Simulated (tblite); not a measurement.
**Geometry relaxation of CH7BOSSi (part 1 of 4)**

- system: CH7BOSSi, SMILES CS[SiH2]BO
- method: IPEA1-xTB, U-SCC, ALPB solvent thf (tblite 0.8.0)

The geometry: force field.

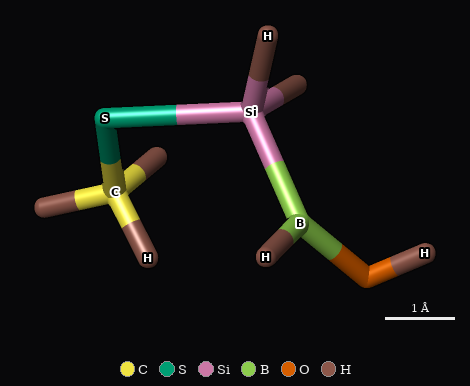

Figure 1. The starting structure (stick view, seen at a tilt).

The input (job.py)
```python
# IPEA1-xTB geometry optimisation with ASE
import json
import numpy as np
from ase import Atoms
from ase.units import Bohr
from tblite.ase import TBLite
from ase.units import Hartree
from ase.units import Debye
from ase.optimize import LBFGS

molecule = Atoms(["C", "S", "Si", "B", "O", "H", "H", "H", "H", "H", "H", "H"], positions=Bohr * np.array([
    [-2.884478, 1.403878, 2.157689],
    [-0.287238, 0.172343, 3.819136],
    [2.131233, 0.263239, 0.563705],
    [1.293329, -2.261435, -1.847585],
    [0.399110, -1.544095, -4.417991],
    [-4.584854, 1.703966, 3.463868],
    [-3.494482, 0.219964, 0.575989],
    [-2.434345, 3.420782, 1.366650],
    [4.798204, -0.252845, 1.490616],
    [2.120273, 2.776575, -0.548021],
    [1.076577, -4.431408, -1.206212],
    [2.012180, -1.575087, -5.353594],
]))
start = molecule.get_positions()

molecule.calc = TBLite(
    method="IPEA1-xTB",
    charge=0,
    accuracy=0.1,
    mixer_damping=0.05,
    spin_polarization=1.0,
    solvation=("alpb", "thf"),
    verbosity=0,
)
opt = LBFGS(molecule, trajectory="opt.traj", logfile="-")
done = opt.run(fmax=0.02, steps=300)
print("converged:", done, "after", opt.nsteps, "steps")
print(f"Potential energy: {molecule.get_potential_energy() / Hartree:.6f} Eh")
print(f"Dipole: {np.linalg.norm(molecule.get_dipole_moment()) / Debye:.4f} D")
for a, q in zip(molecule, molecule.get_charges()):
    print(f"{a.symbol}{a.index + 1} {q:+.4f}")
print("Final positions (angstrom):")
for a in molecule:
    print(f"{a.symbol:<2} {a.x:12.6f} {a.y:12.6f} {a.z:12.6f}")
print(f"largest displacement {np.linalg.norm(molecule.positions - start, axis=1).max():.4f} angstrom")
json.dump(dict(energy=molecule.get_potential_energy(), forces=molecule.get_forces().tolist(), dipole=molecule.get_dipole_moment().tolist(), charges=molecule.get_charges().tolist(),
               symbols=molecule.get_chemical_symbols(), start=start.tolist(), final=molecule.positions.tolist(), success=bool(done)), open("results.json", "w"))
```

Command:
```bash
python job.py
```

Log
```
Step     Time          Energy          fmax
LBFGS:    0 17:44:49     -499.615563        4.986576
LBFGS:    1 17:44:49     -500.400174        1.365525
LBFGS:    2 17:44:49     -500.496255        1.194783
LBFGS:    3 17:44:49     -500.629614        0.912044
LBFGS:    4 17:44:49     -500.721927        0.995582
LBFGS:    5 17:44:49     -500.837454        1.603777
LBFGS:    6 17:44:49     -500.949610        1.774600
LBFGS:    7 17:44:50     -501.126878        1.935788
LBFGS:    8 17:44:50     -501.234293        2.689811
LBFGS:    9 17:44:50     -501.377462        2.658969
LBFGS:   10 17:44:50     -501.531004        1.057852
LBFGS:   11 17:44:50     -501.622751        1.043615
LBFGS:   12 17:44:50     -501.657457        0.718204
LBFGS:   13 17:44:50     -501.675389        0.348035
LBFGS:   14 17:44:50     -501.684339        0.235184
LBFGS:   15 17:44:50     -501.693558        0.283652
LBFGS:   16 17:44:50     -501.700377        0.236054
LBFGS:   17 17:44:50     -501.705776        0.238767
LBFGS:   18 17:44:50     -501.711466        0.238282
LBFGS:   19 17:44:50     -501.718151        0.229684
LBFGS:   20 17:44:50     -501.724412        0.270851
LBFGS:   21 17:44:50     -501.729093        0.178540
LBFGS:   22 17:44:50     -501.732372        0.160972
LBFGS:   23 17:44:50     -501.735602        0.171041
LBFGS:   24 17:44:50     -501.739080        0.265641
LBFGS:   25 17:44:50     -501.743035        0.342791
LBFGS:   26 17:44:50     -501.747494        0.230681
LBFGS:   27 17:44:50     -501.752010        0.153516
LBFGS:   28 17:44:50     -501.755939        0.261197
LBFGS:   29 17:44:50     -501.759250        0.264403
LBFGS:   30 17:44:50     -501.762481        0.297754
LBFGS:   31 17:44:50     -501.765321        0.147130
LBFGS:   32 17:44:50     -501.767353        0.134872
LBFGS:   33 17:44:50     -501.769019        0.223655
LBFGS:   34 17:44:50     -501.771286        0.243702
LBFGS:   35 17:44:50     -501.773853        0.220139
LBFGS:   36 17:44:50     -501.776199        0.119757
LBFGS:   37 17:44:50     -501.777826        0.120238
LBFGS:   38 17:44:50     -501.779469        0.168909
LBFGS:   39 17:44:50     -501.781711        0.218761
LBFGS:   40 17:44:50     -501.784006        0.190907
LBFGS:   41 17:44:50     -501.785550        0.104729
LBFGS:   42 17:44:50     -501.786354        0.090288
LBFGS:   43 17:44:50     -501.786935        0.082475
LBFGS:   44 17:44:50     -501.787897        0.142105
LBFGS:   45 17:44:50     -501.789134        0.152760
LBFGS:   46 17:44:50     -501.790248        0.128108
LBFGS:   47 17:44:50     -501.790902        0.065400
LBFGS:   48 17:44:50     -501.791253        0.051528
LBFGS:   49 17:44:50     -501.791687        0.078228
LBFGS:   50 17:44:50     -501.792069        0.079009
LBFGS:   51 17:44:50     -501.792324        0.050290
LBFGS:   52 17:44:50     -501.792467        0.031654
LBFGS:   53 17:44:50     -501.792613        0.036483
LBFGS:   54 17:44:50     -501.792831        0.053622
LBFGS:   55 17:44:50     -501.793108        0.052438
LBFGS:   56 17:44:50     -501.793386        0.037646
LBFGS:   57 17:44:50     -501.793624        0.039743
LBFGS:   58 17:44:50     -501.793847        0.039668
LBFGS:   59 17:44:50     -501.794088        0.049181
LBFGS:   60 17:44:50     -501.794391        0.055009
LBFGS:   61 17:44:50     -501.794774        0.055537
LBFGS:   62 17:44:50     -501.795223        0.069021
LBFGS:   63 17:44:50     -501.795696        0.069249
LBFGS:   64 17:44:50     -501.796087        0.060345
LBFGS:   65 17:44:50     -501.796510        0.053438
LBFGS:   66 17:44:50     -501.796987        0.058064
LBFGS:   67 17:44:50     -501.797434        0.052912
LBFGS:   68 17:44:50     -501.797702        0.042623
LBFGS:   69 17:44:50     -501.797853        0.028268
LBFGS:   70 17:44:50     -501.797970        0.030089
LBFGS:   71 17:44:50     -501.798102        0.036427
LBFGS:   72 17:44:50     -501.798229        0.033885
LBFGS:   73 17:44:50     -501.798356        0.035364
LBFGS:   74 17:44:50     -501.798506        0.048693
LBFGS:   75 17:44:50     -501.798765        0.062200
LBFGS:   76 17:44:50     -501.799275        0.077738
LBFGS:   77 17:44:50     -501.800206        0.098764
LBFGS:   78 17:44:50     -501.801649        0.211418
LBFGS:   79 17:44:50     -501.804351        0.210348
LBFGS:   80 17:44:50     -501.806174        0.229766
LBFGS:   81 17:44:50     -501.807730        0.076387
LBFGS:   82 17:44:50     -501.807801        0.189833
LBFGS:   83 17:44:50     -501.808616        0.051391
LBFGS:   84 17:44:50     -501.808866        0.037907
LBFGS:   85 17:44:50     -501.809152        0.036691
LBFGS:   86 17:44:50     -501.809364        0.039432
LBFGS:   87 17:44:50     -501.809582        0.034168
LBFGS:   88 17:44:51     -501.809722        0.021766
LBFGS:   89 17:44:51     -501.809772        0.012764
converged: True after 89 steps
Potential energy: -18.441169 Eh
Dipole: 4.1184 D
C1 -0.0222
S2 -0.1383
Si3 +0.1110
B4 -0.0359
O5 -0.2543
H6 +0.0592
H7 +0.0600
H8 +0.0641
H9 -0.0520
H10 -0.0507
H11 -0.0208
H12 +0.2800
Final positions (angstrom):
C     -1.617927     0.828143     0.926137
S     -0.021439     0.495092     1.754127
Si     1.435634     0.056539     0.327509
B      0.739206    -1.377657    -0.940671
O      0.154814    -1.036301    -2.088946
H     -2.333807     0.973800     1.727579
H     -1.897137    -0.024980     0.314288
H     -1.528339     1.726096     0.322520
H      2.536032    -0.271224     1.196549
H      1.830526     1.257813    -0.365138
H      0.637564    -2.555464    -0.732095
H      0.141873    -0.126955    -2.407860
largest displacement 1.2376 angstrom
```

Trajectory as extended XYZ (Å, eV, eV/Å), 66 of the 90 frames kept, from step=0 to step=89
```
12
Properties=species:S:1:pos:R:3:forces:R:3 step=0 energy=-499.61556
C    -1.5264    0.7429    1.1418   -3.1754   3.7164  -0.9856
S    -0.1520    0.0912    2.0210    2.0159  -0.6101  -0.1660
Si    1.1278    0.1393    0.2983    1.7806   1.7310   2.3266
B     0.6844   -1.1967   -0.9777   -2.3148  -0.6787  -3.6636
O     0.2112   -0.8171   -2.3379    2.9474  -1.4362   2.9541
H    -2.4262    0.9017    1.8330    1.8821  -0.5429  -1.0445
H    -1.8492    0.1164    0.3048    0.1362   0.0651   0.2875
H    -1.2882    1.8102    0.7232   -0.4723  -2.4684   0.9024
H     2.5391   -0.1338    0.7888   -1.3429   0.4490  -0.2335
H     1.1220    1.4693   -0.2900    0.0630  -0.1975   0.3966
H     0.5697   -2.3450   -0.6383   -0.1441  -0.3755  -0.5990
H     1.0648   -0.8335   -2.8330   -1.3757   0.3476  -0.1750
12
Properties=species:S:1:pos:R:3:forces:R:3 step=1 energy=-500.40017
C    -1.5718    0.7960    1.1277   -0.0697  -0.1971  -0.5631
S    -0.1232    0.0825    2.0186    0.2706   0.2584  -0.6048
Si    1.1532    0.1640    0.3315    0.6192   0.1860   0.6170
B     0.6513   -1.2064   -1.0300   -0.5995   0.0685   0.5600
O     0.2533   -0.8376   -2.2957    0.8462  -0.8437   0.6609
H    -2.3993    0.8939    1.8181    0.1013  -0.0947   0.2447
H    -1.8473    0.1173    0.3089    0.0329   0.3411   0.3246
H    -1.2950    1.7749    0.7361   -0.1043  -0.1088   0.0341
H     2.5199   -0.1274    0.7855   -0.6138   0.3534   0.0400
H     1.1229    1.4665   -0.2843    0.1249   0.1060   0.3217
H     0.5676   -2.3504   -0.6469   -0.2924  -0.4361  -0.6861
H     1.0452   -0.8285   -2.8355   -0.3154   0.3671  -0.9491
12
Properties=species:S:1:pos:R:3:forces:R:3 step=3 energy=-500.62961
C    -1.5823    0.7986    1.1123    0.4161  -0.1648   0.3668
S    -0.1066    0.0974    1.9872   -0.3431   0.2753   0.2494
Si    1.1837    0.1798    0.3638   -0.6292   0.0671  -0.6106
B     0.6188   -1.2090   -0.9902    0.2591  -0.1492   0.5476
O     0.3095   -0.8873   -2.2664    0.3869  -0.4180  -0.0312
H    -2.3851    0.8860    1.8274   -0.0477  -0.0685   0.2929
H    -1.8497    0.1272    0.3154   -0.2264  -0.2307  -0.3891
H    -1.3014    1.7684    0.7368   -0.0520   0.3924  -0.2059
H     2.4911   -0.1069    0.7917    0.7274   0.0428   0.4581
H     1.1316    1.4726   -0.2635    0.1763   0.1692   0.2039
H     0.5479   -2.3776   -0.6875   -0.3952  -0.3386  -0.1209
H     1.0193   -0.8043   -2.8931   -0.2721   0.4230  -0.7608
12
Properties=species:S:1:pos:R:3:forces:R:3 step=4 energy=-500.72193
C    -1.5804    0.7978    1.1104    0.1648  -0.0267   0.3326
S    -0.1042    0.1106    1.9760   -0.3876   0.2002   0.6468
Si    1.1874    0.1901    0.3691   -0.5677  -0.1153  -0.6861
B     0.6060   -1.2135   -0.9607    0.5139  -0.4266  -0.0454
O     0.3483   -0.9228   -2.2495    0.7406  -0.2553  -0.6144
H    -2.3782    0.8802    1.8381    0.0705  -0.0650   0.1196
H    -1.8554    0.1281    0.3115   -0.1901  -0.1762  -0.2956
H    -1.3061    1.7720    0.7334   -0.1125   0.2870  -0.1641
H     2.4905   -0.0951    0.8043    0.7804   0.0099   0.4535
H     1.1398    1.4793   -0.2482    0.1705   0.2870   0.0772
H     0.5293   -2.3991   -0.7114   -0.4440  -0.1364   0.2357
H     0.9998   -0.7826   -2.9391   -0.7388   0.4175  -0.0596
12
Properties=species:S:1:pos:R:3:forces:R:3 step=5 energy=-500.83745
C    -1.5776    0.7964    1.1096   -0.1752   0.2221   0.0917
S    -0.1065    0.1324    1.9724   -0.1775   0.0875   0.8202
Si    1.1867    0.2014    0.3671   -0.1521  -0.3736  -0.3356
B     0.5965   -1.2289   -0.9249    0.6733  -0.5775  -1.3362
O     0.4207   -0.9780   -2.2384    0.7108  -0.4014  -0.3913
H    -2.3662    0.8709    1.8545    0.1373  -0.0371  -0.0942
H    -1.8657    0.1289    0.3040   -0.0797  -0.0281  -0.0396
H    -1.3155    1.7799    0.7267   -0.2150  -0.0005  -0.0374
H     2.5002   -0.0775    0.8292    0.3775   0.0670   0.2818
H     1.1544    1.4948   -0.2259    0.1433   0.3486  -0.0850
H     0.4948   -2.4307   -0.7398   -0.5008   0.1783   0.6379
H     0.9552   -0.7446   -3.0006   -0.7421   0.5148   0.4876
12
Properties=species:S:1:pos:R:3:forces:R:3 step=7 energy=-501.12688
C    -1.5758    0.8000    1.1110   -0.6254   0.3215  -0.4350
S    -0.1196    0.1821    2.0101    0.6663  -0.0842  -0.2212
Si    1.1748    0.1964    0.3450    0.6714  -0.2120   0.8580
B     0.6273   -1.2902   -0.9344    0.5183  -0.1260  -1.5927
O     0.5968   -1.1137   -2.2572    0.1817  -0.4863  -1.3529
H    -2.3422    0.8526    1.8839   -0.0034   0.0819  -0.3638
H    -1.8895    0.1301    0.2901    0.2705   0.3307   0.6265
H    -1.3476    1.7987    0.7105   -0.2652  -0.4600   0.2227
H     2.5386   -0.0376    0.8941   -0.9077   0.2234  -0.2995
H     1.1922    1.5428   -0.1870    0.0424  -0.3272  -0.0094
H     0.3943   -2.4787   -0.7519   -0.1734   0.6021   0.6731
H     0.8278   -0.6377   -3.0803   -0.3754   0.1361   1.8942
12
Properties=species:S:1:pos:R:3:forces:R:3 step=8 energy=-501.23429
C    -1.5789    0.8031    1.1136   -0.3597   0.1420  -0.4645
S    -0.1205    0.1824    2.0282    0.6647  -0.0450  -0.7359
Si    1.1687    0.1834    0.3386    0.8123  -0.0126   0.9404
B     0.6569   -1.3010   -0.9800    0.2514   0.1173  -0.5408
O     0.5990   -1.1205   -2.2910   -0.6107  -2.3529   1.1516
H    -2.3453    0.8547    1.8788   -0.1587   0.0924  -0.1817
H    -1.8885    0.1302    0.2935    0.2850   0.3212   0.6262
H    -1.3538    1.7990    0.7104   -0.1956  -0.3802   0.2093
H     2.5446   -0.0373    0.8972   -1.0951   0.2393  -0.3637
H     1.1950    1.5436   -0.1911    0.0110  -0.5411   0.1064
H     0.3842   -2.4641   -0.7240   -0.0698   0.5282   0.2815
H     0.8156   -0.6286   -3.0401    0.4654   1.8913  -1.0287
12
Properties=species:S:1:pos:R:3:forces:R:3 step=10 energy=-501.53100
C    -1.5915    0.8122    1.1073    0.2534  -0.1896   0.4422
S    -0.1013    0.1949    2.0212    0.0385   0.0408  -0.7057
Si    1.1880    0.1740    0.3591    0.1370  -0.0522  -0.1714
B     0.6956   -1.3227   -1.0222    0.0139   0.4226   0.2616
O     0.6317   -1.2144   -2.3362   -0.2850  -0.6689  -0.7684
H    -2.3477    0.8548    1.8761   -0.2805   0.0887   0.0294
H    -1.8849    0.1382    0.3109    0.0480  -0.1825  -0.0177
H    -1.3738    1.7936    0.7123   -0.0142   0.2797  -0.0589
H     2.5204   -0.0181    0.9042   -0.2795   0.0559  -0.0273
H     1.2079    1.5337   -0.1783    0.0110  -0.5111   0.0982
H     0.3509   -2.4442   -0.6973    0.1824   0.3830   0.0948
H     0.7817   -0.5571   -3.0230    0.1750   0.3335   0.8233
12
Properties=species:S:1:pos:R:3:forces:R:3 step=11 energy=-501.62275
C    -1.5913    0.8121    1.1140    0.2220  -0.0070   0.3826
S    -0.0910    0.1928    2.0005   -0.2140  -0.0004  -0.2862
Si    1.2006    0.1665    0.3653   -0.4306  -0.1328  -0.9413
B     0.7140   -1.3158   -1.0432   -0.2095   0.2309  -0.0145
O     0.6086   -1.2552   -2.3704    0.0353   0.0260  -0.0307
H    -2.3607    0.8605    1.8702   -0.1563   0.0325   0.1165
H    -1.8779    0.1374    0.3216   -0.0334  -0.2777  -0.1791
H    -1.3791    1.7943    0.7146    0.0058   0.2342  -0.0439
H     2.4989   -0.0154    0.8965    0.5226  -0.0888   0.3190
H     1.2080    1.5096   -0.1783    0.0329  -0.1897  -0.0031
H     0.3554   -2.4141   -0.6745    0.1739   0.2058   0.0468
H     0.7914   -0.5279   -2.9824    0.0513  -0.0328   0.6340
12
Properties=species:S:1:pos:R:3:forces:R:3 step=12 energy=-501.65746
C    -1.5871    0.8111    1.1216   -0.0930   0.0720  -0.0347
S    -0.0922    0.1884    1.9904   -0.0603  -0.0643  -0.1579
Si    1.1968    0.1612    0.3513   -0.1499  -0.1903  -0.6761
B     0.7153   -1.3066   -1.0512   -0.2664   0.0270   0.1488
O     0.5893   -1.2583   -2.3751    0.1370  -0.0888   0.1338
H    -2.3690    0.8641    1.8685   -0.0137   0.0017   0.0787
H    -1.8748    0.1326    0.3226    0.0204  -0.0627   0.0376
H    -1.3782    1.7974    0.7156   -0.0275   0.0195   0.0462
H     2.5006   -0.0195    0.8953    0.3017  -0.0679   0.2244
H     1.2057    1.4976   -0.1821    0.0396   0.0274  -0.0806
H     0.3663   -2.3985   -0.6647    0.0983   0.0958   0.0498
H     0.8043   -0.5248   -2.9582    0.0138   0.2308   0.2299
12
Properties=species:S:1:pos:R:3:forces:R:3 step=14 energy=-501.68434
C    -1.5908    0.8131    1.1243   -0.1094   0.0366  -0.1513
S    -0.0925    0.1834    1.9734    0.0974  -0.0750  -0.2005
Si    1.1946    0.1494    0.3195    0.2323  -0.0073   0.0265
B     0.7052   -1.3022   -1.0522   -0.1444  -0.0871   0.0177
O     0.5872   -1.2655   -2.3765    0.1477   0.0890   0.0843
H    -2.3741    0.8663    1.8707    0.0283  -0.0141   0.0702
H    -1.8722    0.1281    0.3265   -0.0350   0.0420   0.0651
H    -1.3803    1.8004    0.7182   -0.0582  -0.0345   0.0474
H     2.5076   -0.0235    0.9026   -0.1626  -0.0351  -0.0317
H     1.2072    1.4917   -0.1882    0.0561   0.0979  -0.1390
H     0.3749   -2.3857   -0.6543   -0.0257  -0.1668   0.1095
H     0.8102   -0.5107   -2.9300   -0.0264   0.1546   0.1018
12
Properties=species:S:1:pos:R:3:forces:R:3 step=15 energy=-501.69356
C    -1.5955    0.8153    1.1227   -0.0216  -0.0436  -0.0452
S    -0.0899    0.1804    1.9593    0.0642  -0.0430  -0.1582
Si    1.2000    0.1450    0.3062    0.1866   0.1333   0.1669
B     0.6952   -1.3033   -1.0499    0.0077  -0.1121   0.0282
O     0.5949   -1.2671   -2.3739    0.0701   0.1934  -0.0730
H    -2.3744    0.8662    1.8743    0.0418  -0.0194   0.0508
H    -1.8729    0.1266    0.3287   -0.0951   0.0457   0.0048
H    -1.3832    1.8016    0.7201   -0.0655   0.0202   0.0040
H     2.5066   -0.0252    0.9064   -0.1744  -0.0441  -0.0747
H     1.2103    1.4926   -0.1933    0.0759   0.0447  -0.1408
H     0.3763   -2.3871   -0.6490   -0.0654  -0.2112   0.0998
H     0.8095   -0.5001   -2.9175   -0.0244   0.0361   0.1375
```

Cost: the tblite run behind this (12 atoms in its input) took 1.7 s on one thread of Arm Neoverse V1. The host was shared, so the time is rough.
